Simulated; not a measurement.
# Local modes: O on the N site, ionised in GaN

Aim: the local vibrational modes of O on the N site, ionised in GaN, and how they hang on mass.

Calculated with an electronic-structure code; DFT LDA, scalar-relativistic, plane waves, PAW; PAW set soft_1.

## Step 1: The host crystal

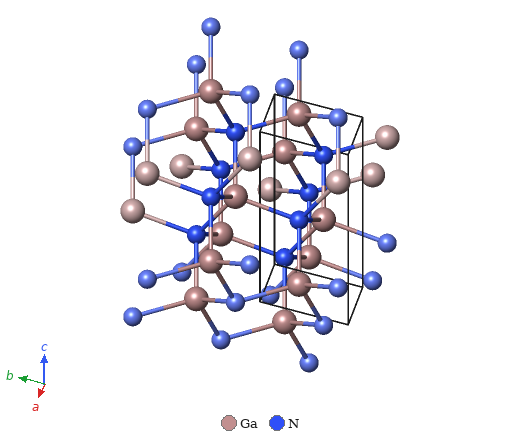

Start, viewed from a free direction; gallium pink, nitrogen blue. 2×2×1 cells are drawn. Some periodic images of atoms are drawn too.

## Step 2: Relaxation of the host

The host crystal is relaxed at the same level, and its lengths set those of the cells that follow.

Contents of input.yaml:

```yaml
crystal:
  lattice:
    - [3.19, 0.0, 0.0]
    - [-1.595, 2.7626210381, 0.0]
    - [0.0, 0.0, 5.19]
  atoms:
    - { symbol: Ga, position: [0.3333333333, 0.6666666667, 0.0] }
    - { symbol: Ga, position: [0.6666666667, 0.3333333333, 0.5] }
    - { symbol: "N", position: [0.3333333333, 0.6666666667, 0.378] }
    - { symbol: "N", position: [0.6666666667, 0.3333333333, 0.878] }
kpoints:
  mp_grid: { grid: [12, 12, 6] }
hamiltonian:
  xc: lda
  pseudopotentials: { kind: paw, paw: { folder: soft_1 }, xc_functional: pbe }
scf:
  occupations: { method: gaussian, width: 0.02 }
output:
  forces: true
  stress: true
  eigenvalues: true
relax:
  adjacent_minimum: "off"
  f_tol: 0.002
  max_steps: 60
  cell: { stress_tol: 0.02 }
```

Command:

```sh
> dft run input.yaml --threads 16 --pin off --max-ram 40960MiB --backend cpu --events-out ev --progress --plain --runs-dir out
```

Numbers of over 12 decimals in the logs are rounded to 6 here.

The program printed:

```text
The last accepted step is kept in <dir> (removed where the run ends without a failure and the disk answers)
Engine: dft, aarch64-unknown-linux-gnu
Pseudopotentials: kind: paw
Pseudopotential: Ga, paw, valence charge 13, recommended cutoff 420 eV (normal), soft_1/Ga.paw
Pseudopotential: N, paw, valence charge 5, recommended cutoff 420 eV (normal), soft_1/N.paw
Functional definition: SPW92
[...]
cell:  # Å, volume = 44.2005 Å³
    - [3.151646, 0, 0]
    - [-1.575823, 2.729406, 0]
    - [0, 0, 5.138325]
  atoms:
    - { symbol: Ga, position: [0.333333, 0.666667, 0.000801162] }
    - { symbol: Ga, position: [0.666667, 0.333333, 0.500801] }
    - { symbol: N, position: [0.333333, 0.666667, 0.377199] }
    - { symbol: N, position: [0.666667, 0.333333, 0.877199] }
[key lines of the parts left out:]
SCF converged after 5 iterations
Free energy (F): -8164.198047 eV
Fermi energy:    10.894982 eV
P = ⅓ Tr σ = -0.0020 GPa (-0.020 kbar)
```

The job ended after 6.3 s (16 threads of Arm Neoverse V1, shared host; peak memory 0.62 GiB).

The steps of the relaxation:

```
step  energy less that of the first step (eV)  largest force component (eV/Å)  pressure (GPa)  volume (Å³)
   1                                   0.0000                          0.0666           -6.41        45.74
   2                                  -0.0289                          0.0484           -2.62        44.81
   3                                  -0.0354                          0.0166            0.17        44.19
   4                                  -0.0353                          0.0101            0.01        44.22
   5                                  -0.0353                          0.0001            0.00        44.22
  6*                                  -0.0323                          0.0000           -0.10        44.22
   7                                  -0.0324                          0.0000            0.00        44.20
  8*                                  -0.0323                          0.0000            0.00        44.20
```

Relaxation steps marked * repeat the geometry before them on a plane-wave basis chosen anew for their cell, so energy and pressure can jump there.

Forces are held to the 12 operations that the run works with; a distortion that breaks them can't arise in this run.

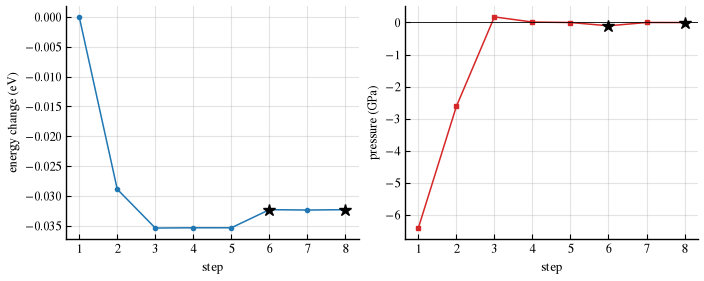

Energy and pressure along the relaxation. Stars mark steps on a basis chosen anew.

```
conventional cell, symmetrised  before  after  change
                         a (Å)   3.190  3.152  -1.2 %
                         b (Å)   3.190  3.152  -1.2 %
                         c (Å)   5.190  5.138  -1.0 %
              volume (Å³/atom)   11.43  11.05  -3.4 %
```

The relaxed structure:

```xyz
4
Lattice="3.1516 0.0000 0.0000 -1.5758 2.7294 0.0000 0.0000 0.0000 5.1383" Properties=species:S:1:pos:R:3 pbc="T T T"
Ga    0.0000    1.8196    0.0041
Ga    1.5758    0.9098    2.5733
N     0.0000    1.8196    1.9382
N     1.5758    0.9098    4.5073
```

This step gave:

```
pressure          : -0.001955 GPa
gap on the k-mesh : 2.134 eV
volume per atom   : 11.05 Å³
```

The largest force component left is 0.010 meV/Å.

(Part 1 of 3 ends here.)

[Logs are printed without paths, hosts, clocks, repeated set-up lines and the standing remarks that a program may print on its own settings, such as how far it seeks lower states.]

[Hosts, paths, dates, database ids (printed as entryN), source tags and the programs' standing remarks are cut or masked in the printed files.]
